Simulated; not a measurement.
**Single-point calculation, with input and output: Al**

Al (1 atom in the cell), set up with DFT, PBEsol, all-electron LAPW.

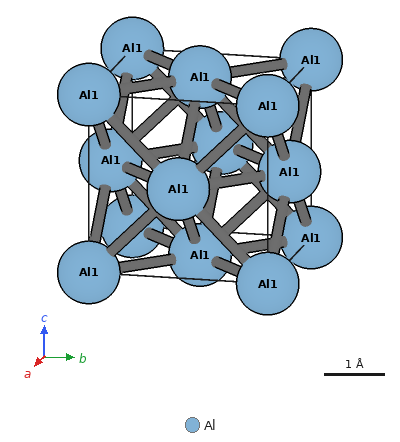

Figure 1. The input geometry (ball-and-stick view of the cell 4 times as large as that of the calculation, set on its symmetry axes, seen slightly off an axis; atoms are numbered from 1 in the order of the input). An atom can appear more than once, as a periodic image.

**Input file**
```yaml
crystal:
  lattice:
    - [0.0, 1.538249684, 1.538249684]
    - [1.538249684, 0.0, 1.538249684]
    - [1.538249684, 1.538249684, 0.0]
  atoms:
    - { symbol: Al, position: [0.0, 0.0, 0.0] }
kpoints:
  mp_grid: { grid: [16, 16, 16] }
  band_paths:
    path:
      - [0.0, 0.0, 0.0]
      - [0.5, 0.0, 0.5]
      - [0.625, 0.25, 0.625]
      - [0.375, 0.375, 0.75]
      - [0.0, 0.0, 0.0]
      - [0.5, 0.5, 0.5]
      - [0.5, 0.25, 0.75]
      - [0.5, 0.0, 0.5]
    npoints: 8
scf:
  occupations: { method: fermi_dirac, width: 0.1 }
  max_iter: 60
hamiltonian:
  xc: pbesol
  pseudopotentials: { kind: all_electron, lapw: { basis_error: 0.001 } }
output:
  forces: true
  stress: true
  eigenvalues: true
  populations: true
```

Run as:
```bash
dft run input.yaml --threads 1 --pin off --max-ram 2048MiB --backend cpu --events-out ev --progress --plain --runs-dir out
```

**Log**
```
Error: YAML parse error: error: line 10 column 3: unknown field `band_paths`, expected one of mp_grid, list, band_path, initial_grid, further_shifts
  --> <input>:10:3
   |
 8 | kpoints:
 9 |   mp_grid: { grid: [16, 16, 16] }
10 |   band_paths:
   |   ^ unknown field `band_paths`, expected one of mp_grid, list, band_path, initial_grid, further_shifts
11 |     path:
12 |       - [0.0, 0.0, 0.0]
   |
```

**What the run reported**

| quantity | value |
| --- | --- |
| outcome | refused by the program |
| space group (tolerance 0.01 Å) | Fm-3m (225) |
| hardware | 1 thread of Arm Neoverse V2, 112 GiB of memory available, shared host |

This input holds a deliberate fault: a misspelt key (`kpoints.band_path`). The program refused the input: “YAML parse error: error: line 10 column 3: unknown field `band_paths`, expected one of mp_grid, list, band_path, initial_grid, further_shifts --> <input>:10:3 | 8 | kpoints: 9 | mp_grid: { grid: [16, 16, 16] } 10 | band_paths: | ^ unknown field `band_paths`, expected one of mp_grid, list, band_path, initial_grid, …”

Time and hardware: the run behind this lasted 0.02 s of wall time on one thread of Arm Neoverse V2. The machine was shared, and the program was a development build.
